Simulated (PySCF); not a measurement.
**Property calculation of TiHSCl$_{3}$**

System: TiHSCl$_{3}$, SMILES [SH][Ti]([Cl])([Cl])[Cl].
Method: wB97X-V/ma-def2-SVP, RKS (PySCF 2.14.0).

The geometry comes from this level: PBE0-D4/def2-TZVP.

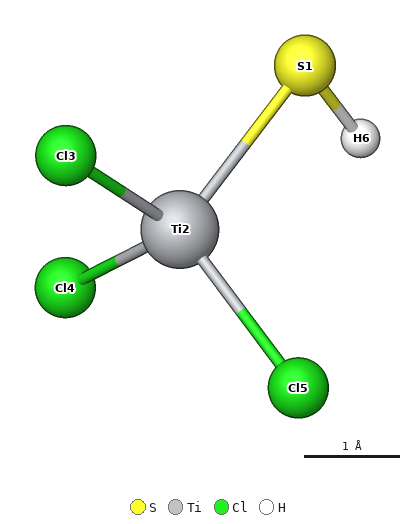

Fig. 1: The structure as given in the input (ball-and-stick view, seen at a tilt; atoms are numbered from 1 in the order of the input). Sticks mark near contacts.

### Input file (calc.py)
```python
# [SH][Ti]([Cl])([Cl])[Cl]
import numpy
from pyscf import gto, scf, dft, lo

mol = gto.M(
    atom='mol.xyz',
    basis='ma-def2-svp',
    max_memory=1860,
    verbose=3,
    spin=0,
    charge=0,
)

mf = dft.RKS(mol, xc='wb97x-v')
mf.grids.level = 4
mf.nlcgrids.level = 1
mf.conv_tol = 1e-10
mf.kernel()
if not mf.converged:
    mf = mf.newton().run(mf.mo_coeff, mf.mo_occ)

e_tot = mf.e_tot
print('E(%s) = %.9f' % ('WB97X-V', e_tot))
dip = mf.dip_moment()
pop, q = mf.mulliken_pop()
quad = mf.quad_moment()
occ = mf.mo_coeff[:, mf.mo_occ > 0]
iaos = lo.vec_lowdin(lo.iao.iao(mol, occ), mf.get_ovlp())
c = iaos.T @ mf.get_ovlp() @ occ
pop_iao, q_iao = scf.hf.mulliken_pop(lo.iao.reference_mol(mol), (c * mf.mo_occ[mf.mo_occ > 0]) @ c.T, numpy.eye(c.shape[0]), verbose=0)
print('IAO charges', numpy.round(q_iao, 4))
```

### File mol.xyz
```
6
Cl3HSTi
S     -0.927500     0.679700     1.423300
Ti     0.383700    -0.272900    -0.142500
Cl     1.935300    -1.269400     0.985400
Cl    -0.800200    -1.662300    -1.320800
Cl     1.173700     1.271500    -1.450400
H     -1.722900     1.189100     0.458700
```

Hardware: 1 thread of Arm Neoverse N1, 24 GiB of memory available, shared host.

Run as:
```bash
OMP_NUM_THREADS=1 python calc.py
```

### What the program printed
```
converged SCF energy = -2628.03287567733
E(WB97X-V) = -2628.032875677
Dipole moment(X, Y, Z, Debye): -0.92627,  0.63993,  0.01919
 ** Mulliken pop  **
pop of  0 S 1s            1.99937
pop of  0 S 2s            1.98410
pop of  0 S 3s            1.23886
pop of  0 S 4s            0.62374
pop of  0 S 5s           -0.09027
pop of  0 S 2px           1.97505
pop of  0 S 2py           1.97621
pop of  0 S 2pz           1.97520
pop of  0 S 3px           0.59177
pop of  0 S 3py           0.63468
pop of  0 S 3pz           0.60033
pop of  0 S 4px           0.80369
pop of  0 S 4py           0.92402
pop of  0 S 4pz           0.80051
pop of  0 S 5px          -0.04316
pop of  0 S 5py          -0.00156
pop of  0 S 5pz          -0.05148
pop of  0 S 3dxy          0.00405
pop of  0 S 3dyz          0.01305
pop of  0 S 3dz^2         0.00767
pop of  0 S 3dxz          0.02444
pop of  0 S 3dx2-y2       0.00165
pop of  1 Ti 1s           1.99990
pop of  1 Ti 2s           1.99929
pop of  1 Ti 3s           2.00787
pop of  1 Ti 4s           0.80900
pop of  1 Ti 5s           0.19768
pop of  1 Ti 6s          -0.00966
pop of  1 Ti 2px          1.99900
pop of  1 Ti 2py          1.99901
pop of  1 Ti 2pz          1.99899
pop of  1 Ti 3px          2.00998
pop of  1 Ti 3py          2.01032
pop of  1 Ti 3pz          2.01025
pop of  1 Ti 4px          0.26921
pop of  1 Ti 4py          0.27548
pop of  1 Ti 4pz          0.27003
pop of  1 Ti 5px          0.09108
pop of  1 Ti 5py          0.08803
pop of  1 Ti 5pz          0.08528
pop of  1 Ti 3dxy         0.27854
pop of  1 Ti 3dyz         0.33211
pop of  1 Ti 3dz^2        0.13090
pop of  1 Ti 3dxz         0.34473
pop of  1 Ti 3dx2-y2      0.18659
pop of  1 Ti 4dxy         0.20404
pop of  1 Ti 4dyz         0.22710
pop of  1 Ti 4dz^2        0.15950
pop of  1 Ti 4dxz         0.23339
pop of  1 Ti 4dx2-y2      0.19258
pop of  2 Cl 1s           1.99935
pop of  2 Cl 2s           1.98423
pop of  2 Cl 3s           1.25422
pop of  2 Cl 4s           0.69484
pop of  2 Cl 5s          -0.11404
pop of  2 Cl 2px          1.97657
pop of  2 Cl 2py          1.97694
pop of  2 Cl 2pz          1.97665
pop of  2 Cl 3px          0.71436
pop of  2 Cl 3py          0.72739
pop of  2 Cl 3pz          0.71594
pop of  2 Cl 4px          1.00215
pop of  2 Cl 4py          1.03814
pop of  2 Cl 4pz          1.02219
pop of  2 Cl 5px         -0.04381
pop of  2 Cl 5py         -0.00050
pop of  2 Cl 5pz         -0.00737
pop of  2 Cl 3dxy         0.00359
pop of  2 Cl 3dyz         0.00224
pop of  2 Cl 3dz^2        0.00217
pop of  2 Cl 3dxz         0.00403
pop of  2 Cl 3dx2-y2      0.00271
pop of  3 Cl 1s           1.99935
pop of  3 Cl 2s           1.98420
pop of  3 Cl 3s           1.25128
pop of  3 Cl 4s           0.69516
pop of  3 Cl 5s          -0.11321
pop of  3 Cl 2px          1.97682
pop of  3 Cl 2py          1.97659
pop of  3 Cl 2pz          1.97679
pop of  3 Cl 3px          0.72237
pop of  3 Cl 3py          0.71457
pop of  3 Cl 3pz          0.72143
pop of  3 Cl 4px          1.03094
pop of  3 Cl 4py          1.01141
pop of  3 Cl 4pz          1.02710
pop of  3 Cl 5px         -0.00491
pop of  3 Cl 5py         -0.02338
pop of  3 Cl 5pz         -0.00962
pop of  3 Cl 3dxy         0.00354
pop of  3 Cl 3dyz         0.00356
pop of  3 Cl 3dz^2        0.00214
pop of  3 Cl 3dxz         0.00290
pop of  3 Cl 3dx2-y2      0.00244
pop of  4 Cl 1s           1.99935
pop of  4 Cl 2s           1.98420
pop of  4 Cl 3s           1.25129
pop of  4 Cl 4s           0.69509
pop of  4 Cl 5s          -0.11274
pop of  4 Cl 2px          1.97691
pop of  4 Cl 2py          1.97659
pop of  4 Cl 2pz          1.97670
pop of  4 Cl 3px          0.72537
pop of  4 Cl 3py          0.71460
pop of  4 Cl 3pz          0.71844
pop of  4 Cl 4px          1.04329
pop of  4 Cl 4py          1.00711
pop of  4 Cl 4pz          1.01905
pop of  4 Cl 5px          0.01770
pop of  4 Cl 5py         -0.03573
pop of  4 Cl 5pz         -0.01948
pop of  4 Cl 3dxy         0.00280
pop of  4 Cl 3dyz         0.00473
pop of  4 Cl 3dz^2        0.00235
pop of  4 Cl 3dxz         0.00220
pop of  4 Cl 3dx2-y2      0.00251
pop of  5 H 1s            0.69111
pop of  5 H 2s            0.08097
 ** Mulliken atomic charges  **
charge of    0S =      0.00807
charge of    1Ti =     -0.40025
charge of    2Cl =      0.06804
charge of    3Cl =      0.04853
charge of    4Cl =      0.04768
charge of    5H =      0.22792
Traceless quadrupole moment (Debye*A):

IAO charges [-0.3005  1.1355 -0.2903 -0.3244 -0.3243  0.104 ]
```

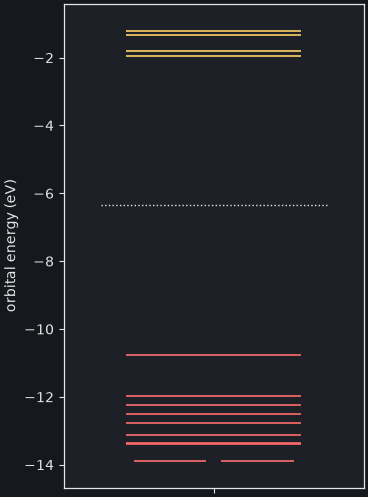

Fig. 2: Orbital energies near the frontier; the dotted line parts filled from empty levels, and levels within 0.02 eV of each other stand side by side. Highest filled −10.77 eV, lowest empty −1.94 eV, 8.83 eV apart.

### Results in brief

- outcome: converged
- total energy: −2628.032876 hartree
- basis functions: 118
- HOMO: −10.77 eV
- LUMO: −1.94 eV
- dipole moment: 1.13 D
- wall time: 3.8 min
- peak memory: 0.67 GiB
